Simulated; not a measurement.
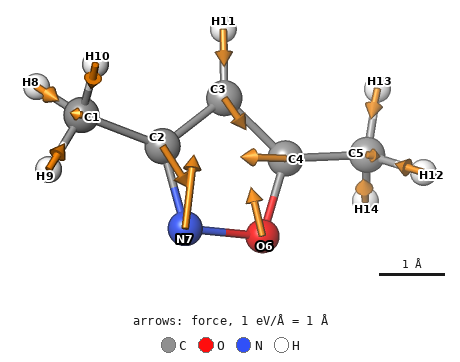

Starting geometry of C5H7NO with the computed forces as orange arrows. The picture is a ball-and-stick view, seen at a tilt.

The start comes from PBE-D4/def2-SVP.

Computed with RKS PBE0-D4/def2-TZVP.

Input file:
```yaml
crystal:
  periodic: [false, false, false]
  atoms:
    - {symbol: C, position_ang: [0.993021, 0.713410, 2.263247]}
    - {symbol: C, position_ang: [0.470201, 0.559722, 0.870232]}
    - {symbol: C, position_ang: [-0.095595, -0.600034, 0.247260]}
    - {symbol: C, position_ang: [-0.404150, -0.179453, -1.025667]}
    - {symbol: C, position_ang: [-1.015038, -0.838941, -2.211608]}
    - {symbol: O, position_ang: [-0.053406, 1.123194, -1.158226]}
    - {symbol: N, position_ang: [0.496572, 1.588183, 0.033528]}
    - {symbol: H, position_ang: [1.820924, 0.002396, 2.460724]}
    - {symbol: H, position_ang: [1.367979, 1.743237, 2.411924]}
    - {symbol: H, position_ang: [0.199733, 0.513580, 3.012199]}
    - {symbol: H, position_ang: [-0.249479, -1.594111, 0.679108]}
    - {symbol: H, position_ang: [-1.970322, -0.349631, -2.493545]}
    - {symbol: H, position_ang: [-1.217472, -1.904068, -1.997153]}
    - {symbol: H, position_ang: [-0.342949, -0.777485, -3.092034]}
basis:
  gaussian: {orbitals: def2-TZVP}
hamiltonian: {xc: pbe0, dispersion: d4}
relax: {f_tol: 0.005, max_steps: 150}
```

Command:
```bash
dft run in.yaml --threads 2 --pin off --events-out ev --progress --plain --max-ram 20480MiB --backend cuda --devices 0, --max-vram 18GiB
```

Question: What follows when this structure is relaxed?

Answer: It isn't relaxed: the largest force vector, on N7, is 1.22 eV/Å. The final displacements follow the starting forces only in part (cosine between the two patterns 0.51). The largest move after the best rigid fit is that of H14, 0.057 Å. Largest moves by element: H 0.057 Å, C 0.026 Å, N 0.025 Å, O 0.021 Å. Near-neighbour distances that change, for instance: C2–N7 1.326 → 1.304 Å, C3–C4 1.376 → 1.354 Å, C4–O6 1.356 → 1.337 Å, C3–H11 1.095 → 1.077 Å. After 6 geometry steps the energy has fallen by 1.85 kcal/mol. The largest force component goes from 1.2 to 0.0037 eV/Å. The run took about 30 s of wall time on a shared GPU.

Hardware used: one NVIDIA H100 GPU, with 2 threads of AMD EPYC 7R13. The host and GPU were shared, and the program was a development build.
